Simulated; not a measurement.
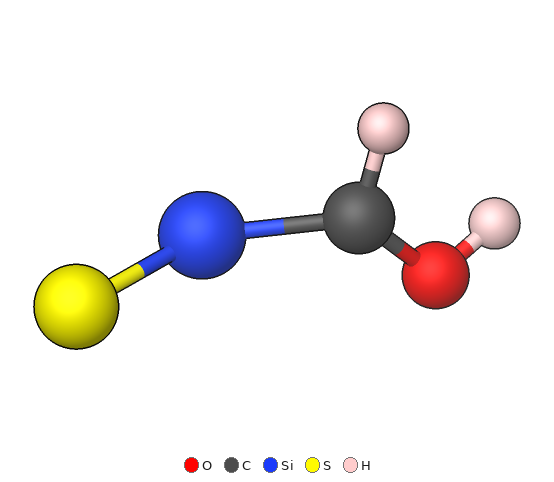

Every bond is drawn as one stick, whatever its order.

Describe the molecule.

It has 6 atoms: 1 carbon, 2 hydrogen, 1 oxygen, 1 sulfur and 1 silicon (CH₂OSSi). This geometry has C1 symmetry. Coordination, clear cases only: 1 O bent; 1 Si bent.

More results for the same structure follow; atom numbers are the same in all pictures, views and colours differ. Computed geometry: PBE0-D4/def2-TZVP optimisation. No frequency run is at hand to confirm it as a minimum.

## Electronic properties

No frequency run is at hand to confirm it as a minimum. Level of theory: RKS PBE0-D4/def2-TZVPP.

> Give the HOMO energy (Kohn–Sham orbital) at this level.

−6.07 eV.

> Estimate the LUMO energy (Kohn–Sham orbital).

−2.54 eV.

## Dipole moment

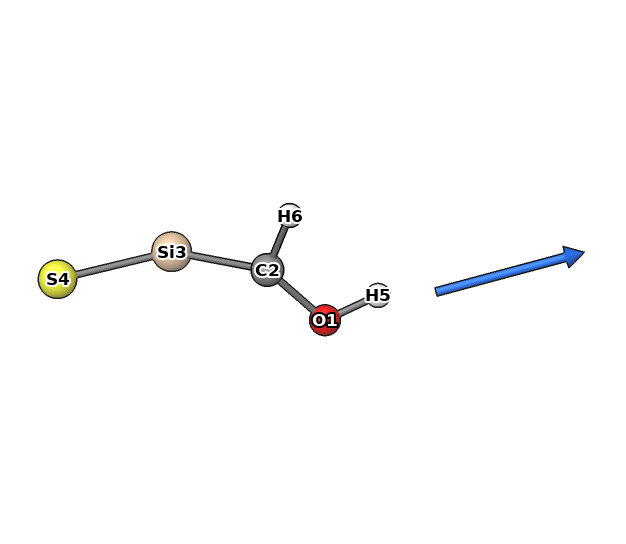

The arrow beside the molecule shows the direction of the dipole moment, from the negative to the positive end (its length means nothing). No frequency run is at hand to confirm it as a minimum. Level of theory: RKS PBE0-D4/def2-TZVP.

> How large is the dipole moment?

4.84 D; it points from the side of S4 to the side of H5 (the outermost atoms at the two ends).

## Charges

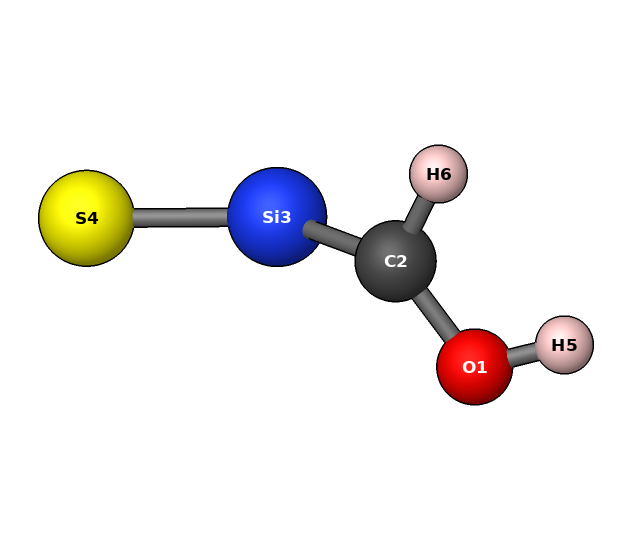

The questions are on Mulliken charges. No frequency run is at hand to confirm it as a minimum. Properties computed with RKS PBE0-D4/def2-TZVP.

Give the Mulliken charges atom by atom.

```json
{"atom": "O1", "value (e)": "−0.33"}
{"atom": "C2", "value (e)": "−0.12"}
{"atom": "Si3", "value (e)": "0.29"}
{"atom": "S4", "value (e)": "−0.30"}
{"atom": "H5", "value (e)": "0.34"}
{"atom": "H6", "value (e)": "0.13"}
```

Mulliken values depend strongly on the basis set and can even reverse the polarity of a bond.

Wall time of the runs with 6 atoms in the input: PBE0-D4/def2-TZVPP, 2.9 s; PBE0-D4/def2-TZVP, 28 s. They ran on 2 threads of Arm Neoverse V2. Launch command: `dft run in.yaml --threads 2 --pin off --events-out ev --progress --plain --max-ram 4352MiB`. The times give a sense of scale, and aren't a controlled comparison. The hosts were shared, so the times are rough. The program was a development build.
